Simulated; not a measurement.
**AsH2O (charge −1): density, localisation and related maps**

```xyz
4

O     0.3689    0.4609    2.0411
As    0.3154   -0.1905    0.4635
H     1.7977   -0.8052    0.1823
H     0.7747    1.0132   -0.5338
```

The highest occupied orbital lies above zero, a sign that basis and functional describe the outermost electron poorly.

All numbers below come from RKS PBE-D4/def2-TZVP.

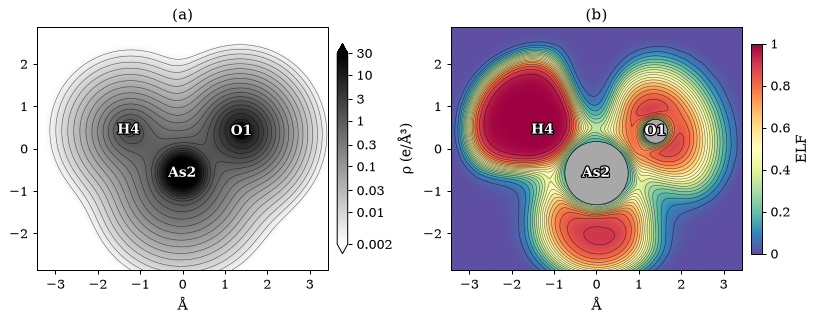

Figure 1. (a) total electron density; (b) ELF on the plane of atoms O1, As2 and H4. Grey discs cover the atomic cores in the ELF map.

**Describe what can be read from this map.**

The plane passes through O, As and H nuclei. As–O (1.71 Å): the density is about 1.2 e/Å³ at the midpoint; the ELF peaks at about 0.80 in the valence shell of O, 0.6 Å from its nucleus, and is about 0.40 at the midpoint. As–H (1.63 Å): ρ is about 0.91 e/Å³ halfway; the ELF climbs to about 1 towards the hydrogen, as it does in any bond to H. The ELF also peaks beside O1, away from the bonds: lone-pair regions.

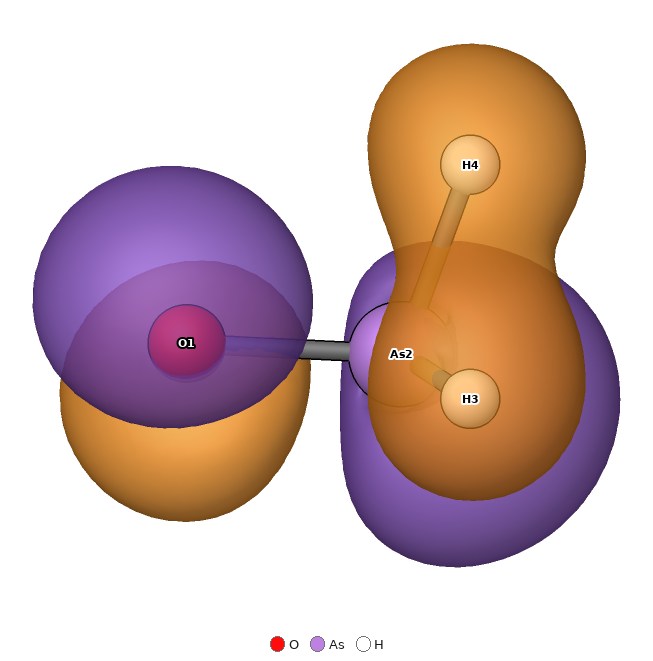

Figure 2. The HOMO at ±0.08 Å⁻³ᐟ² (orange and purple are the two phases), seen at a tilt.

**What is the character of this orbital?**

By Hirshfeld shares it lies mainly on O1 (about 60 %), As2 (about 30 %), H3 (about 5 %) and H4 (about 5 %). Its energy is 1.40 eV.

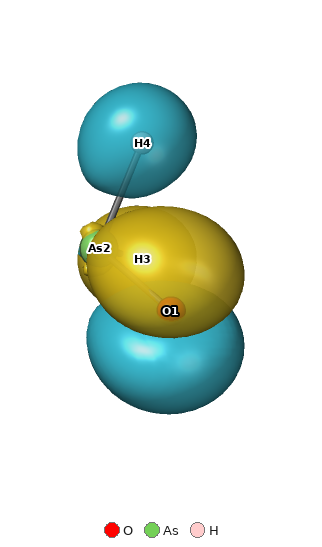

Figure 3. The HOMO−1 at ±0.1 Å⁻³ᐟ² (yellow and cyan are the two phases), seen at an oblique angle.

**Where does this orbital lie, and at what energy?**

It lies mainly on O1 (about 70 %), As2 (about 15 %), H3 (about 5 %) and H4 (about 5 %); largely a lone pair of O1. Its energy is 0.69 eV.

Cost: the PBE-D4/def2-TZVP relaxation behind this (4 atoms in its input) took 8.3 s of wall time on one thread (processor not recorded). Command: `dft run input.yaml --threads 1 --pin off --max-ram 2048MiB --backend cpu --events-out ev --progress --plain --runs-dir out`. The program was a development build.
